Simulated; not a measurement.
# Relaxation around a Cu interstitial in C

A Cu interstitial in C, a crystal with space group Fd3̄m: charge state +1, in a supercell of 129 atoms. The atoms were relaxed with PBEsol.

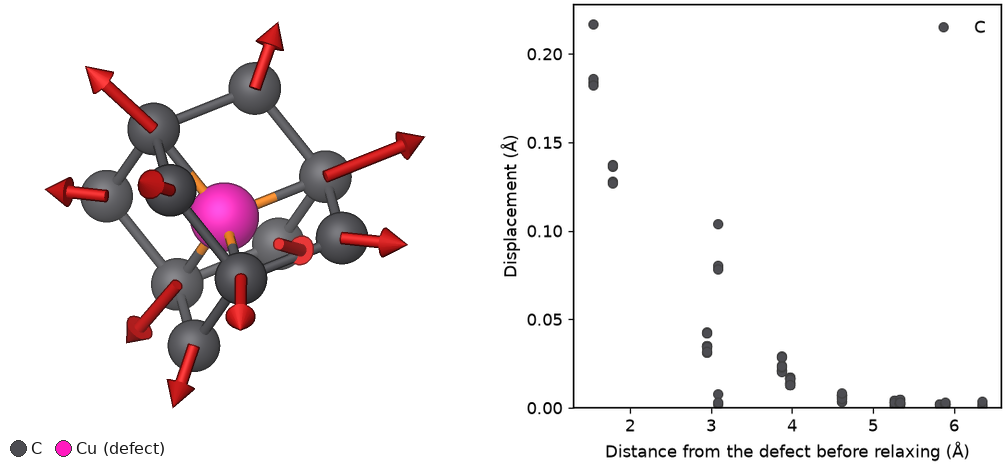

Left: the surroundings of the defect before relaxing, with arrows 7 times as long as the displacements. Right: how far each other atom moves.

The nearest neighbours of the Cu atom are four C. Their distance from it grows from 1.54 to 1.73 Å on average. The largest displacement of another atom is 0.22 Å; beyond 5.0 Å, half the shortest distance between a defect and its periodic image, no atom moves by more than 0.01 Å.

The run (relaxation of atoms, PBEsol, CuC128, 129 atoms, charge +1, k-mesh 1×1×1, cutoff 420 eV) took 2.2 min on 4 threads of Arm Neoverse V1, shared host.
